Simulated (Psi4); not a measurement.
**CH2O (SMILES [CH2][O]): levels of theory compared**

Aim: a comparison of 6 runs (UHF/3-21G, UHF/def2-SVP, UB3LYP/6-31G*, UHSE06/aug-cc-pV(D+d)Z, UMP2/cc-pVDZ) of CH2O. 

Program for the calculation: Psi4 1.11.

3 further runs of the same task are left out: 1 that didn't finish, 2 set aside as unsound or not needed.

## Step 1: The structure to begin with

CH2O has 4 atoms, charge 0, and is taken as a triplet. As SMILES, `[CH2][O]`. The shape is that of a GFN2-xTB optimisation.

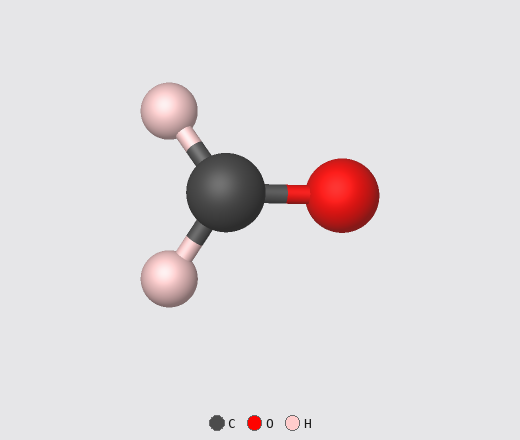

Viewed from a chosen angle; carbon dark grey, oxygen red, hydrogen pink.

## Step 2: Energy and gradient at UHF/3-21G (run 1)

The input, run.py:

```python
import psi4

psi4.set_memory('1600 MB')
psi4.set_num_threads(1)
psi4.set_output_file('output.dat', False)

mol = psi4.geometry("""
0 3
C      0.10121373    -0.06232317    -0.40910681
O      1.83518863     1.27273054     0.59564167
H     -1.79898148     0.78835594    -0.51073628
H     -0.13742088    -1.99876332     0.32420141
units au
symmetry c1
""")

psi4.set_options({
    'basis': '3-21G',
    'reference': 'uhf',
    'puream': True,
    'e_convergence': 1e-09,
    'd_convergence': 1e-08,
    'scf_type': 'pk',
    'maxiter': 200,
})

energy_value, wavefunction = psi4.gradient('hf', molecule=mol, return_wfn=True)
print('gradient / Eh bohr^-1')
print(energy_value.np.round(6))
print(f'energy = {wavefunction.energy():.10f} Eh')
```

The run is started by

```
$ python run.py
```

output.dat:

```text
[...]
  Running in c1 symmetry.
[...]
  Nuclear repulsion =   30.166844006891012
[...]
  Multiplicity = 3
[...]
  Nalpha       = 9
  Nbeta        = 7
[...]
    Number of basis functions: 22
[...]
   @UHF iter   1:  -113.07041234237988   -6.76904e-01   1.15456e-02 ADIIS/DIIS
[...]
   @UHF iter  14:  -113.15438486795895   -5.96856e-13   9.83489e-09 DIIS
[...]
   @S^2 Observed:                2.008001504E+00
[...]
    Orbital Energies [Eh]
    ---------------------
    Alpha Occupied:
       1A    -20.553704     2A    -11.230851     3A     -1.479080
       4A     -0.910585     5A     -0.739002     6A     -0.685424
       7A     -0.647571     8A     -0.517901     9A     -0.353561
    Alpha Virtual:
      10A      0.286521    11A      0.340422    12A      0.414230
      13A      0.918467    14A      0.958216    15A      1.013891
      16A      1.175797    17A      1.263566    18A      1.604255
      19A      1.792157    20A      1.798258    21A      1.878777
      22A      3.203487
[...]
  @UHF Final Energy:  -113.15438486795895
   => Energetics <=
    Nuclear Repulsion Energy =             30.1668440068910115
    One-Electron Energy =                -213.9687169103644919
    Two-Electron Energy =                  70.6474880355145274
    Total Energy =                       -113.1543848679589530
  UHF NO Occupations:
  HONO-2 :    7  A 1.9980142
  HONO-1 :    8  A 1.0000000
[...]
  -Total Gradient:
     Atom            X                  Y                   Z
    ------   -----------------  -----------------  -----------------
       1        0.094663049128     0.065155271562     0.029180446140
       2       -0.066291152376    -0.050928418418    -0.038084464932
       3       -0.015836066389    -0.004342216736     0.003627247584
       4       -0.012535830364    -0.009884636409     0.005276771207
[...]
```

On the terminal:

```text
gradient / Eh bohr^-1
[[ 0.094663  0.065155  0.02918 ]
 [-0.066291 -0.050928 -0.038084]
 [-0.015836 -0.004342  0.003627]
 [-0.012536 -0.009885  0.005277]]
energy = -113.1543848680 Eh
```

It took 1.5 s on 1 thread of Intel Xeon 6975P-C (Granite Rapids), shared host; peak memory 0.18 GiB.

## Step 3: Energy and gradient at UHF/def2-SVP (run 2)

The input, run_ase.py:

```python
import numpy as np
from ase.calculators.psi4 import Psi4
from ase import Atoms

atoms = Atoms(['C', 'O', 'H', 'H'], positions=[
    [0.053560, -0.032980, -0.216490],
    [0.971140, 0.673500, 0.315200],
    [-0.951980, 0.417180, -0.270270],
    [-0.072720, -1.057700, 0.171560],
])
calc = Psi4(atoms=atoms, method='hf', basis='def2-SVP', memory='1600MB', num_threads=1, charge=0, multiplicity=3, label='calc', reference='uhf')
calc.psi4.set_options({'puream': True, 'e_convergence': 1e-09, 'd_convergence': 1e-08, 'scf_type': 'pk', 'maxiter': 200})
atoms.calc = calc

forces = atoms.get_forces()
print(f'energy: {atoms.get_potential_energy():.6f} eV')
print('forces / eV A^-1')
print(np.round(forces, 5))
```

The run is started by

```
$ python run_ase.py
```

calc.dat:

```text
[...]
  Running in c1 symmetry.
[...]
  Nuclear repulsion =   30.166843978305476
[...]
  Multiplicity = 3
[...]
  Nalpha       = 9
  Nbeta        = 7
[...]
    Number of basis functions: 38
[...]
   @UHF iter   1:  -113.60865235195263   -6.75612e-01   7.29000e-03 ADIIS/DIIS
[...]
   @UHF iter  15:  -113.70156443260596   -5.25802e-13   5.42735e-09 DIIS
[...]
   @S^2 Observed:                2.013008566E+00
[...]
  @UHF Final Energy:  -113.70156443260596
   => Energetics <=
    Nuclear Repulsion Energy =             30.1668439783054758
    One-Electron Energy =                -214.7001724964176788
    Two-Electron Energy =                  70.8317640855062365
    Total Energy =                       -113.7015644326059629
  UHF NO Occupations:
  HONO-2 :    7  A 1.9971951
  HONO-1 :    8  A 1.0000000
[...]
  -Total Gradient:
     Atom            X                  Y                   Z
    ------   -----------------  -----------------  -----------------
       1        0.055613475003     0.038269555018     0.017172218153
       2       -0.031530054517    -0.024949813945    -0.020561477375
       3       -0.011236901399    -0.008008765112     0.002104297377
       4       -0.012846519088    -0.005310975962     0.001284961844
[...]
```

Standard output:

```text
energy: -3093.977161 eV
forces / eV A^-1
[[-2.85976 -1.9679  -0.88303]
 [ 1.62134  1.28297  1.05731]
 [ 0.57782  0.41183 -0.10821]
 [ 0.66059  0.2731  -0.06608]]
```

It took 1.6 s on 1 thread of Intel Xeon 6975P-C (Granite Rapids), shared host; peak memory 0.2 GiB.

## Step 4: Energy and forces at UB3LYP/6-31G(d) (Cartesian functions) (run 3)

The input, job.inp:

```
memory 1600 MB

molecule mol {
  0 3
  C
  O 1 r2
  H 1 r3 2 a3
  H 1 r4 3 a4 2 d4

  r2 = 1.274269
  r3 = 1.103017
  a3 = 116.77726
  r4 = 1.102987
  a4 = 106.97411
  d4 = 132.99172
  symmetry c1
  no_reorient
  no_com
}

set basis 6-31G*
set reference uks
set puream false
set e_convergence 1e-09
set d_convergence 1e-08
set scf_type pk
set dft_radial_points 99
set dft_spherical_points 590
set maxiter 200

energy_value, wavefunction = gradient('b3lyp', return_wfn=True)
oeprop(wavefunction, 'LOWDIN_CHARGES', 'MAYER_INDICES', 'WIBERG_LOWDIN_INDICES')
```

The run is started by

```
$ psi4 -n 1 job.inp job.out
```

job.out:

```text
[...]
  Running in c1 symmetry.
[...]
  Nuclear repulsion =   30.166843891516287
[...]
  Multiplicity = 3
[...]
  Nalpha       = 9
  Nbeta        = 7
[...]
    Number of basis functions: 34
[...]
   @UKS iter   1:  -114.31397165033528   -3.37509e-01   1.09888e-02 DIIS/ADIIS
[...]
   @UKS iter  12:  -114.39006277725545   -1.56319e-13   3.62711e-09 DIIS
[...]
   @S^2 Observed:                2.004705193E+00
[...]
  @UKS Final Energy:  -114.39006277725545
   => Energetics <=
    Nuclear Repulsion Energy =             30.1668438915162866
    One-Electron Energy =                -215.0841387614440805
    Two-Electron Energy =                  82.3925502493165851
    DFT Exchange-Correlation Energy =     -11.8653181566442498
    Empirical Dispersion Energy =           0.0000000000000000
    VV10 Nonlocal Energy =                  0.0000000000000000
    Total Energy =                       -114.3900627772554515
[...]
  -Total Gradient:
     Atom            X                  Y                   Z
    ------   -----------------  -----------------  -----------------
       1       -0.003695176144     0.001761106884     0.038804392397
       2        0.002869506550    -0.001378444063    -0.030398018836
       3       -0.002245949610    -0.005684109799    -0.004202320015
       4        0.003072272754     0.005301130687    -0.004204505975
[...]
```

Run time: 7.2 s. Hardware: 1 thread of Intel Xeon 6975P-C (Granite Rapids), shared host; peak memory 0.43 GiB.

Runs 4 to 5 aren't shown in full; the table further down has their settings and results.

## Step 5: The energy at UMP2/cc-pVDZ (run 6)

The input, input.dat:

```
memory 1600 MB

molecule mol {
  0 3
  C      0.053560    -0.032980    -0.216490
  O      0.971140     0.673500     0.315200
  H     -0.951980     0.417180    -0.270270
  H     -0.072720    -1.057700     0.171560
  units angstrom
  symmetry c1
}

set {
  basis cc-pVDZ
  reference uhf
  puream true
  e_convergence 1e-09
  d_convergence 1e-08
  scf_type pk
  num_frozen_docc 2
  mp2_type conv
  maxiter 200
}

E, wfn = energy('mp2', return_wfn=True)
```

The run is started by

```
$ psi4 -i input.dat -o output.dat -n 1
```

output.dat:

```text
[...]
  Running in c1 symmetry.
[...]
  Nuclear repulsion =   30.166843978305476
[...]
  Multiplicity = 3
[...]
  Nalpha       = 9
  Nbeta        = 7
[...]
    Number of basis functions: 38
[...]
   @UHF iter   1:  -113.70895051041151   -7.00039e-01   7.21119e-03 DIIS/ADIIS
[...]
   @UHF iter  15:  -113.80029338235256   -3.69482e-13   4.01760e-09 DIIS
[...]
   @S^2 Observed:                2.013660535E+00
[...]
  @UHF Final Energy:  -113.80029338235256
   => Energetics <=
    Nuclear Repulsion Energy =             30.1668439783054758
    One-Electron Energy =                -214.8776771406640194
    Two-Electron Energy =                  70.9105397800059762
    Total Energy =                       -113.8002933823525638
  UHF NO Occupations:
  HONO-2 :    7  A 1.9969887
  HONO-1 :    8  A 1.0000000
[...]
 Multipole Moments:
 ------------------------------------------------------------------------------------
     Multipole            Electronic (a.u.)      Nuclear  (a.u.)        Total (a.u.)
 ------------------------------------------------------------------------------------
 L = 1.  Multiply by 2.5417464519 to convert [e a0] to [Debye]
 Dipole X            :          1.4252360           -1.9044757           -0.4792397
 Dipole Y            :          0.9351668           -1.2067611           -0.2715943
 Dipole Z            :          0.2852312           -0.2378567            0.0473745
 Magnitude           :                                                    0.5528820
[...]
	SCS-MP2 Total Energy (a.u.)        :  -114.05926490208174
	SOS-MP2 Total Energy (a.u.)        :  -114.05727739338052
	SCSN-MP2 Total Energy (a.u.)       :  -113.91516247277410
[...]
	SOS-PI-MP2 Total Energy (a.u.)     :  -114.07704539422882
[...]
	MP2 Total Energy (a.u.)            :  -114.06323991948419
[...]
```

Run time: 1.5 s. Hardware: 1 thread of Intel Xeon 6975P-C (Granite Rapids), shared host; peak memory 0.2 GiB.

## Step 6: All runs side by side

| run | level | Cartesian functions | integration grid | energy (Eh) | dipole moment (D) | HOMO energy (eV) | LUMO energy (eV) | wall time |
| --- | --- | --- | --- | --- | --- | --- | --- | --- |
| 1 | UHF/3-21G | no | – | -113.154385 | 1.67 | -9.62 | 2.81 | 1.5 s |
| 2 | UHF/def2-SVP | no | – | -113.701564 | 1.49 | -9.77 | 2.30 | 1.6 s |
| 3 | UB3LYP/6-31G* (Cartesian functions) | yes | 99 radial × 590 angular | -114.390063 | 1.54 | -4.97 | -4.48 | 7.2 s |
| 4 | UHSE06/aug-cc-pV(D+d)Z | no | 75 radial × 302 angular | -114.292976 | 1.52 | -5.31 | -4.83 | 27 s |
| 5 | UHSE06/aug-cc-pV(D+d)Z (ZORA) | no | 75 radial × 302 angular | -114.395104 | 1.51 | -5.31 | -4.83 | 34 s |
| 6 | UMP2/cc-pVDZ | no | – | -114.063240 | – | -9.65 | 2.40 | 1.5 s |

## Step 7: What came out

```
                                                         quantity          value
                                              run 6: total energy  -114.06324 Eh
run 6: HOMO energy (Hartree–Fock orbitals) (highest over α and β)       -9.65 eV
 run 6: LUMO energy (Hartree–Fock orbitals) (lowest over α and β)        2.40 eV
               run 6: correlation energy (2 core orbitals frozen)     -262.9 mEh
                         run 6: ⟨S²⟩ of the reference determinant          2.014
```

What this shows: Over runs 1, 2, 3, 4, 5 the dipole moment (its size) runs from 1.49 D (UHF/def2-SVP) to 1.67 D (UHF/3-21G). Totals of different functionals can't be ranked against each other. All runs together took 73 s, the longest 34 s.
